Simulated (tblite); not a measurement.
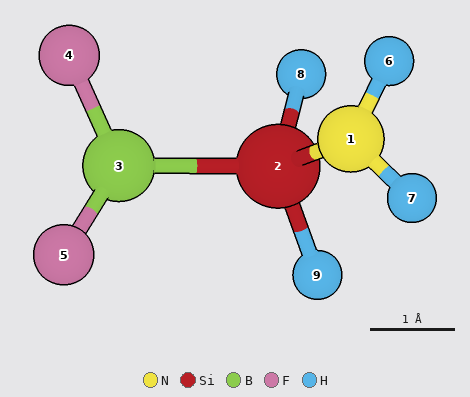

*The starting structure (ball-and-stick view, seen at a tilt; atoms are numbered from 1 in the order of the input).*

# BSiNH₄F₂: geometry relaxation (part 1 of 4)

BSiNH₄F₂, SMILES N[SiH2]B(F)F, computed with GFN2-xTB geometry optimisation, gas phase (tblite 0.8.0).

It belongs to a series of runs on one base structure; here: H on Si replaced by NH2.

What the program printed
```
step      E/eV     max force
  0    -474.95750    3.585
  1    -475.40611    1.973
  2    -475.55559    2.384
  3    -475.62575    1.186
  4    -475.69523    0.764
  5    -475.70994    0.639
  6    -475.73106    0.286
  7    -475.73977    0.288
  8    -475.74854    0.261
  9    -475.75162    0.161
 10    -475.75478    0.211
 11    -475.75804    0.220
 12    -475.76103    0.180
 13    -475.76262    0.123
 14    -475.76321    0.072
 15    -475.76367    0.075
 16    -475.76447    0.122
 17    -475.76563    0.182
 18    -475.76694    0.188
 19    -475.76797    0.127
 20    -475.76873    0.078
 21    -475.76940    0.088
 22    -475.77024    0.119
 23    -475.77127    0.126
 24    -475.77229    0.087
 25    -475.77335    0.103
 26    -475.77478    0.118
 27    -475.77669    0.153
 28    -475.77854    0.142
 29    -475.78017    0.136
 30    -475.78160    0.127
 31    -475.78308    0.127
 32    -475.78531    0.167
 33    -475.78824    0.195
 34    -475.79195    0.223
 35    -475.79626    0.266
 36    -475.76850    1.435
 37    -475.80305    0.250
 38    -475.80700    0.254
 39    -475.81471    0.780
 40    -475.82222    0.217
 41    -475.82954    0.127
 42    -475.82963    0.710
 43    -475.83994    0.195
 44    -475.84249    0.114
 45    -475.84446    0.222
 46    -475.84606    0.142
 47    -475.84805    0.092
 48    -475.85007    0.091
 49    -475.85120    0.112
 50    -475.85228    0.154
 51    -475.85339    0.175
 52    -475.85487    0.202
 53    -475.85641    0.161
 54    -475.85732    0.120
 55    -475.85789    0.070
 56    -475.85814    0.051
 57    -475.85853    0.058
 58    -475.85914    0.062
 59    -475.86034    0.055
 60    -475.86148    0.050
 61    -475.86198    0.045
 62    -475.86210    0.055
 63    -475.86218    0.036
 64    -475.86230    0.031
 65    -475.86254    0.028
 66    -475.86290    0.038
 67    -475.86326    0.037
 68    -475.86341    0.029
 69    -475.86345    0.025
 70    -475.86348    0.020
 71    -475.86351    0.016
 72    -475.86356    0.023
 73    -475.86361    0.030
 74    -475.86366    0.030
 75    -475.86371    0.034
 76    -475.86380    0.039
 77    -475.86395    0.045
 78    -475.86417    0.045
 79    -475.86437    0.050
 80    -475.86448    0.040
 81    -475.86460    0.030
 82    -475.86481    0.046
 83    -475.86518    0.067
 84    -475.86574    0.084
 85    -475.86641    0.098
 86    -475.86705    0.056
 87    -475.86664    0.300
 88    -475.86794    0.068
 89    -475.86846    0.064
 90    -475.86056    0.730
 91    -475.86964    0.074
 92    -475.87054    0.065
 93    -475.85619    0.616
 94    -475.87051    0.074
 95    -475.87220    0.100
 96    -475.86143    0.931
 97    -475.87445    0.160
 98    -475.87599    0.085
 99    -475.86926    0.839
100    -475.87954    0.057
101    -475.88132    0.068
102    -475.87389    0.783
103    -475.88310    0.045
104    -475.88391    0.080
105    -475.88426    0.288
106    -475.88506    0.121
107    -475.88536    0.114
108    -475.88692    0.158
109    -475.88814    0.113
110    -475.89028    0.212
111    -475.89317    0.144
112    -475.87638    0.983
113    -475.89431    0.110
114    -475.89505    0.095
115    -475.89613    0.173
116    -475.89667    0.075
117    -475.89706    0.083
118    -475.89781    0.143
119    -475.89847    0.080
120    -475.89882    0.031
121    -475.89906    0.105
122    -475.89927    0.040
123    -475.89933    0.028
124    -475.89942    0.034
125    -475.89950    0.035
126    -475.89958    0.023
127    -475.89962    0.021
128    -475.89965    0.030
129    -475.89969    0.023
130    -475.89971    0.014
131    -475.89971    0.006
```

Trajectory as extended XYZ (Å, eV, eV/Å), 86 of the 132 frames kept, from step=0 to step=131
```
9
Properties=species:S:1:pos:R:3:forces:R:3 step=0 energy=-474.95750
N     1.2920   -0.7023    0.2937    0.1440   1.5240   0.0070
Si    0.1615    0.5816   -0.2703    0.8080  -0.2320   0.2050
B    -1.6438   -0.1084   -0.0733   -1.9610  -2.6970   1.3170
F    -2.1720   -0.0586    1.2739    0.6120  -0.3470  -3.3260
F    -2.1974   -1.1189   -0.9405    0.8290   2.4700   2.3240
H     1.7469   -0.3336    1.1550   -0.2370  -0.7620  -0.8600
H     2.0223   -0.9009   -0.4069   -0.4640   0.0450   0.6950
H     0.2968    1.7802    0.6053    0.1530  -0.1860  -0.3150
H     0.5072    0.8669   -1.6623    0.1160   0.1850  -0.0480
9
Properties=species:S:1:pos:R:3:forces:R:3 step=2 energy=-475.55559
N     1.2926   -0.6513    0.2848   -0.0560   0.3790  -0.0720
Si    0.1736    0.5725   -0.2651   -0.4830   0.1270  -0.2000
B    -1.6735   -0.1846   -0.0325    2.2930   0.6250  -0.1910
F    -2.1650   -0.0763    1.1665   -1.1610  -0.2630   0.6420
F    -2.1820   -1.0432   -0.8617   -1.0000  -0.5790  -0.2410
H     1.7451   -0.3585    1.1359    0.1680  -0.2610   0.1760
H     2.0072   -0.9006   -0.3825    0.0390  -0.1160   0.0480
H     0.3035    1.7737    0.5929    0.1340  -0.0530  -0.2160
H     0.5120    0.8744   -1.6634    0.0650   0.1420   0.0530
9
Properties=species:S:1:pos:R:3:forces:R:3 step=3 energy=-475.62575
N     1.2922   -0.6447    0.2841   -0.0180   0.3120  -0.1180
Si    0.1695    0.5736   -0.2671   -0.2020   0.1740  -0.1780
B    -1.6506   -0.1816   -0.0328    1.1850  -0.0030   0.0490
F    -2.1773   -0.0798    1.1689   -0.7340  -0.2300   0.0070
F    -2.1921   -1.0462   -0.8611   -0.5670  -0.0520   0.1540
H     1.7466   -0.3627    1.1366    0.1600  -0.2250   0.2080
H     2.0070   -0.9018   -0.3810    0.0060  -0.1020   0.0510
H     0.3052    1.7728    0.5900    0.1190  -0.0210  -0.2040
H     0.5129    0.8763   -1.6629    0.0510   0.1450   0.0320
9
Properties=species:S:1:pos:R:3:forces:R:3 step=5 energy=-475.70994
N     1.2943   -0.6127    0.2777    0.1910   0.0340   0.0390
Si    0.1647    0.5838   -0.2770    0.2630   0.1880  -0.0810
B    -1.5936   -0.2040   -0.0177   -0.4170  -0.4310   0.2220
F    -2.2195   -0.0969    1.1440   -0.1620   0.0060  -0.0480
F    -2.2220   -1.0312   -0.8347   -0.0650   0.0800  -0.0200
H     1.7545   -0.3837    1.1428    0.0490  -0.1200   0.1780
H     2.0037   -0.9083   -0.3724    0.0400  -0.0950  -0.0770
H     0.3144    1.7711    0.5742    0.0780   0.1740  -0.1050
H     0.5173    0.8878   -1.6621    0.0240   0.1650  -0.1090
9
Properties=species:S:1:pos:R:3:forces:R:3 step=6 energy=-475.73106
N     1.3033   -0.5998    0.2773    0.1790   0.0400   0.0380
Si    0.1735    0.5956   -0.2842    0.0250  -0.1580   0.1060
B    -1.5884   -0.2285   -0.0034   -0.1470  -0.0640   0.0690
F    -2.2425   -0.1029    1.1349   -0.1420   0.0570   0.2230
F    -2.2366   -1.0241   -0.8273   -0.0830  -0.1250  -0.2440
H     1.7593   -0.3964    1.1524    0.0170  -0.0950   0.0830
H     2.0042   -0.9147   -0.3726    0.0560  -0.0740  -0.0500
H     0.3210    1.7779    0.5641    0.0690   0.2570  -0.0530
H     0.5199    0.8989   -1.6664    0.0260   0.1620  -0.1710
9
Properties=species:S:1:pos:R:3:forces:R:3 step=8 energy=-475.74854
N     1.3222   -0.5877    0.2787    0.0800   0.0450  -0.0210
Si    0.1825    0.5976   -0.2850   -0.1300  -0.1930   0.1180
B    -1.5953   -0.2535    0.0124   -0.0240   0.1400  -0.0540
F    -2.2702   -0.1050    1.1394   -0.0320  -0.0080   0.0750
F    -2.2530   -1.0244   -0.8343    0.0180  -0.0460  -0.0750
H     1.7652   -0.4129    1.1668    0.0350  -0.0750  -0.0060
H     2.0087   -0.9248   -0.3759    0.0730  -0.0340   0.0280
H     0.3307    1.7987    0.5510    0.0250   0.1080  -0.1170
H     0.5228    0.9180   -1.6782   -0.0450   0.0620   0.0530
9
Properties=species:S:1:pos:R:3:forces:R:3 step=9 energy=-475.75162
N     1.3278   -0.5856    0.2788    0.0460   0.0330  -0.0340
Si    0.1821    0.5941   -0.2826   -0.1090  -0.0950   0.0710
B    -1.5998   -0.2556    0.0142   -0.0180   0.1300  -0.0540
F    -2.2751   -0.1050    1.1425   -0.0130  -0.0350  -0.0090
F    -2.2548   -1.0257   -0.8380    0.0360   0.0050   0.0050
H     1.7669   -0.4171    1.1695    0.0460  -0.0700  -0.0060
H     2.0112   -0.9273   -0.3764    0.0750  -0.0240   0.0370
H     0.3329    1.8053    0.5465    0.0090   0.0330  -0.1450
H     0.5223    0.9229   -1.6796   -0.0700   0.0230   0.1340
9
Properties=species:S:1:pos:R:3:forces:R:3 step=11 energy=-475.75804
N     1.3406   -0.5795    0.2770    0.0000  -0.0140  -0.0150
Si    0.1756    0.5834   -0.2743    0.0450   0.1230  -0.0260
B    -1.6096   -0.2517    0.0145   -0.0440   0.0240  -0.0030
F    -2.2846   -0.1076    1.1459   -0.0020  -0.0480  -0.1110
F    -2.2556   -1.0266   -0.8433    0.0440   0.0750   0.0870
H     1.7730   -0.4295    1.1739    0.0320  -0.0460  -0.0060
H     2.0208   -0.9334   -0.3748    0.0520   0.0090   0.0210
H     0.3372    1.8183    0.5280   -0.0260  -0.0750  -0.1360
H     0.5162    0.9325   -1.6721   -0.1010  -0.0480   0.1890
9
Properties=species:S:1:pos:R:3:forces:R:3 step=12 energy=-475.76103
N     1.3473   -0.5756    0.2754   -0.0080  -0.0330   0.0050
Si    0.1723    0.5799   -0.2700    0.1140   0.1370  -0.0270
B    -1.6135   -0.2481    0.0143   -0.0340  -0.0210   0.0220
F    -2.2906   -0.1106    1.1447   -0.0140  -0.0260  -0.0840
F    -2.2555   -1.0252   -0.8435    0.0310   0.0680   0.0540
H     1.7771   -0.4378    1.1756    0.0070  -0.0290  -0.0090
H     2.0272   -0.9364   -0.3729    0.0270   0.0300   0.0020
H     0.3389    1.8233    0.5143   -0.0330  -0.0620  -0.0820
H     0.5104    0.9365   -1.6631   -0.0900  -0.0630   0.1190
9
Properties=species:S:1:pos:R:3:forces:R:3 step=14 energy=-475.76321
N     1.3518   -0.5733    0.2743   -0.0030  -0.0410   0.0100
Si    0.1740    0.5813   -0.2672    0.0540  -0.0010   0.0300
B    -1.6147   -0.2462    0.0155    0.0260  -0.0090   0.0210
F    -2.2971   -0.1139    1.1412   -0.0290   0.0080   0.0020
F    -2.2554   -1.0219   -0.8422    0.0150   0.0240  -0.0260
H     1.7804   -0.4455    1.1765   -0.0100  -0.0140   0.0010
H     2.0326   -0.9372   -0.3714    0.0110   0.0410  -0.0170
H     0.3392    1.8255    0.5016   -0.0160   0.0340   0.0090
H     0.5028    0.9372   -1.6535   -0.0480  -0.0440  -0.0300
9
Properties=species:S:1:pos:R:3:forces:R:3 step=15 energy=-475.76367
N     1.3523   -0.5742    0.2745   -0.0010  -0.0380   0.0070
Si    0.1763    0.5823   -0.2663   -0.0010  -0.0440   0.0400
B    -1.6140   -0.2466    0.0164    0.0410   0.0030   0.0160
F    -2.2990   -0.1143    1.1404   -0.0270   0.0130   0.0140
F    -2.2550   -1.0205   -0.8425    0.0180   0.0190  -0.0350
H     1.7806   -0.4471    1.1768   -0.0060  -0.0140   0.0080
H     2.0337   -0.9360   -0.3717    0.0160   0.0390  -0.0180
H     0.3386    1.8264    0.4998   -0.0060   0.0580   0.0260
H     0.5002    0.9359   -1.6526   -0.0340  -0.0360  -0.0560
9
Properties=species:S:1:pos:R:3:forces:R:3 step=17 energy=-475.76563
N     1.3551   -0.5819    0.2756    0.0000  -0.0110  -0.0070
Si    0.1849    0.5826   -0.2587   -0.1540  -0.0940   0.0220
B    -1.6110   -0.2465    0.0213    0.0450   0.0130   0.0120
F    -2.3085   -0.1147    1.1380   -0.0050   0.0200   0.0140
F    -2.2503   -1.0125   -0.8467    0.0380   0.0260  -0.0310
H     1.7816   -0.4555    1.1785    0.0120  -0.0250   0.0240
H     2.0410   -0.9281   -0.3744    0.0340   0.0350  -0.0100
H     0.3359    1.8356    0.4928    0.0260   0.0650   0.0430
H     0.4849    0.9269   -1.6516    0.0040  -0.0290  -0.0680
9
Properties=species:S:1:pos:R:3:forces:R:3 step=18 energy=-475.76694
N     1.3574   -0.5886    0.2763   -0.0020   0.0180  -0.0170
Si    0.1882    0.5805   -0.2516   -0.1770  -0.0630  -0.0070
B    -1.6087   -0.2453    0.0251    0.0180  -0.0020   0.0200
F    -2.3156   -0.1145    1.1364    0.0070   0.0210   0.0070
F    -2.2448   -1.0054   -0.8511    0.0440   0.0330  -0.0190
H     1.7827   -0.4629    1.1802    0.0150  -0.0340   0.0200
H     2.0481   -0.9207   -0.3767    0.0330   0.0390   0.0030
H     0.3341    1.8443    0.4874    0.0400   0.0220   0.0310
H     0.4721    0.9187   -1.6512    0.0210  -0.0340  -0.0380
9
Properties=species:S:1:pos:R:3:forces:R:3 step=20 energy=-475.76873
N     1.3596   -0.5959    0.2762   -0.0060   0.0610  -0.0160
Si    0.1849    0.5756   -0.2430   -0.0320   0.0290  -0.0340
B    -1.6056   -0.2432    0.0306   -0.0410  -0.0300   0.0310
F    -2.3232   -0.1132    1.1346   -0.0060   0.0150   0.0160
F    -2.2349   -0.9946   -0.8573    0.0210   0.0190  -0.0150
H     1.7844   -0.4739    1.1821   -0.0110  -0.0360  -0.0080
H     2.0585   -0.9085   -0.3789    0.0130   0.0540   0.0140
H     0.3335    1.8543    0.4816    0.0380  -0.0670  -0.0090
H     0.4565    0.9054   -1.6510    0.0240  -0.0450   0.0210
9
Properties=species:S:1:pos:R:3:forces:R:3 step=22 energy=-475.77024
N     1.3603   -0.5942    0.2745    0.0160   0.0490  -0.0100
Si    0.1783    0.5737   -0.2407    0.1100   0.0440  -0.0070
B    -1.6048   -0.2449    0.0371   -0.0500   0.0030   0.0080
F    -2.3294   -0.1111    1.1348   -0.0320  -0.0060   0.0310
F    -2.2279   -0.9863   -0.8623   -0.0250  -0.0170  -0.0080
H     1.7842   -0.4839    1.1829   -0.0500  -0.0180  -0.0150
H     2.0657   -0.8960   -0.3791   -0.0040   0.0610  -0.0030
H     0.3370    1.8553    0.4787    0.0210  -0.0730  -0.0210
H     0.4500    0.8934   -1.6511    0.0140  -0.0410   0.0250
9
Properties=species:S:1:pos:R:3:forces:R:3 step=23 energy=-475.77127
N     1.3621   -0.5919    0.2729    0.0340   0.0250  -0.0100
Si    0.1764    0.5733   -0.2384    0.1240   0.0150   0.0130
B    -1.6050   -0.2466    0.0430   -0.0370   0.0380  -0.0160
F    -2.3366   -0.1098    1.1356   -0.0360  -0.0250   0.0230
F    -2.2231   -0.9794   -0.8666   -0.0470  -0.0310   0.0150
H     1.7832   -0.4935    1.1838   -0.0680  -0.0060  -0.0030
H     2.0720   -0.8843   -0.3796    0.0000   0.0580  -0.0200
H     0.3404    1.8556    0.4748    0.0160  -0.0430  -0.0100
H     0.4442    0.8828   -1.6507    0.0140  -0.0320   0.0080
9
Properties=species:S:1:pos:R:3:forces:R:3 step=25 energy=-475.77335
N     1.3695   -0.5882    0.2689    0.0510  -0.0260  -0.0150
Si    0.1786    0.5717   -0.2304    0.0060  -0.0490   0.0170
B    -1.6073   -0.2468    0.0558   -0.0050   0.0790  -0.0470
F    -2.3566   -0.1093    1.1370   -0.0110  -0.0480  -0.0220
F    -2.2138   -0.9638   -0.8755   -0.0650  -0.0290   0.0750
H     1.7777   -0.5175    1.1871   -0.0680   0.0020   0.0360
H     2.0892   -0.8536   -0.3828    0.0400   0.0430  -0.0430
H     0.3484    1.8578    0.4634    0.0210   0.0420   0.0300
H     0.4279    0.8556   -1.6487    0.0310  -0.0140  -0.0300
9
Properties=species:S:1:pos:R:3:forces:R:3 step=26 energy=-475.77478
N     1.3762   -0.5864    0.2656    0.0440  -0.0500  -0.0160
Si    0.1811    0.5694   -0.2241   -0.0800  -0.0570  -0.0010
B    -1.6100   -0.2440    0.0629    0.0080   0.0730  -0.0490
F    -2.3705   -0.1104    1.1374    0.0140  -0.0450  -0.0440
F    -2.2091   -0.9539   -0.8794   -0.0670  -0.0200   0.0950
H     1.7715   -0.5340    1.1902   -0.0540  -0.0080   0.0420
H     2.1024   -0.8306   -0.3863    0.0700   0.0340  -0.0330
H     0.3545    1.8600    0.4560    0.0240   0.0780   0.0460
H     0.4174    0.8359   -1.6474    0.0410  -0.0050  -0.0400
9
Properties=species:S:1:pos:R:3:forces:R:3 step=28 energy=-475.77854
N     1.3928   -0.5808    0.2558   -0.0400  -0.0650  -0.0180
Si    0.1824    0.5627   -0.2141   -0.1370  -0.0110  -0.0340
B    -1.6192   -0.2318    0.0736    0.0280   0.0010  -0.0190
F    -2.3969   -0.1156    1.1378    0.0530   0.0040  -0.0250
F    -2.2057   -0.9369   -0.8798   -0.0710  -0.0200   0.0530
H     1.7494   -0.5694    1.1973    0.0000  -0.0450  -0.0040
H     2.1346   -0.7738   -0.3950    0.1210   0.0200   0.0450
H     0.3722    1.8614    0.4461    0.0050   0.0960   0.0350
H     0.4038    0.7901   -1.6468    0.0410   0.0200  -0.0330
9
Properties=species:S:1:pos:R:3:forces:R:3 step=29 energy=-475.78017
N     1.3951   -0.5791    0.2525   -0.0750  -0.0540  -0.0330
Si    0.1797    0.5612   -0.2156   -0.0610   0.0340  -0.0270
B    -1.6219   -0.2275    0.0725    0.0110  -0.0410  -0.0050
F    -2.3979   -0.1176    1.1378    0.0530   0.0350   0.0180
F    -2.2107   -0.9377   -0.8749   -0.0610  -0.0260   0.0040
H     1.7410   -0.5743    1.1981    0.0140  -0.0550  -0.0190
H     2.1421   -0.7614   -0.3960    0.1100   0.0230   0.0770
H     0.3775    1.8600    0.4492   -0.0160   0.0570   0.0020
H     0.4087    0.7824   -1.6489    0.0260   0.0270  -0.0170
```

Time and hardware: the GFN2-xTB geometry optimisation behind this (9 atoms in its input) took 1.4 s on one thread of Intel Xeon at 2.5 GHz, with a peak memory of 0.18 GiB. The host was shared with other jobs.
